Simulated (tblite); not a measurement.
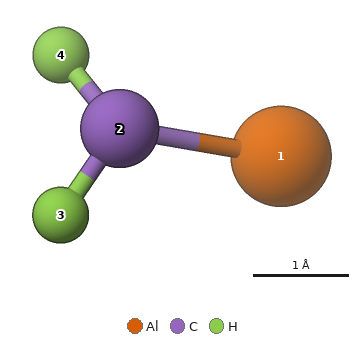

Fig. 1: The input geometry (ball-and-stick view, seen at a tilt; atoms are numbered from 1 in the order of the input). Sticks mark near contacts.

# CH₂Al (charge +1): frequency calculation

The run: frequency calculation of CH₂Al, charge +1, SMILES [CH2]=[Al+]. Method and program: GFN2-xTB harmonic vibrations, gas phase (tblite 0.8.0).

Input file:
```
{"job": {"kind": "ir", "xc": "GFN2-xTB", "basis": "xTB"}, "charge": 1, "multiplicity": 1}
Al     0.734983    -0.697350    -0.035361
C      0.457696    -1.820893     1.503051
H     -0.581824    -2.182441     1.611436
H      0.739249    -1.343704     2.459812
```

The first line tells a small driver script what to run in tblite; the rest is the geometry in Å.

Run as:
```bash
OMP_NUM_THREADS=1 python <driver script> task.json out
```

Output:
```
mode    cm-1     km/mol
  1     534.1      6.34
  2     615.2     73.80
  3     787.3     61.30
  4    1258.0     52.16
  5    2801.8    120.44
  6    2810.4     51.32
ZPE 52.677  H(298)-E 63.767  G(298)-E -8.377 kJ/mol  S 241.97 J/(mol K)
```

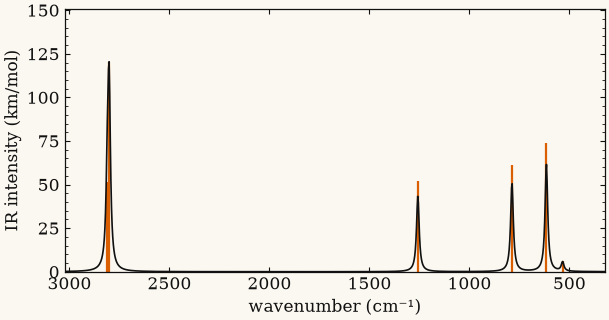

Fig. 2: Harmonic infrared spectrum, unscaled: sticks (degenerate modes added up, dark ones marked on the axis) with a Lorentzian envelope of 16 cm⁻¹ full width, scaled to the tallest stick. 6 modes from 534 to 2810 cm⁻¹, none imaginary. The strongest line is at 2802 cm⁻¹ (120 km/mol). All modes, in cm⁻¹ (km/mol): 534 (6.3), 615 (74), 787 (61), 1258 (52), 2802 (120), 2810 (51).

Summary:

| quantity | value |
| --- | --- |
| outcome | converged |
| total energy | −98.1739 eV |
| zero-point energy | 12.5900 kcal/mol |
| hardware | 1 CPU thread, shared host |
| peak memory | 0.42 GiB |

Time and hardware: a run of the GFN2-xTB harmonic vibrations calculation behind this (4 atoms in its input) took 0.18 s of wall time on one thread of Intel Xeon Platinum 8175M. The machine was shared, so the time is rough.
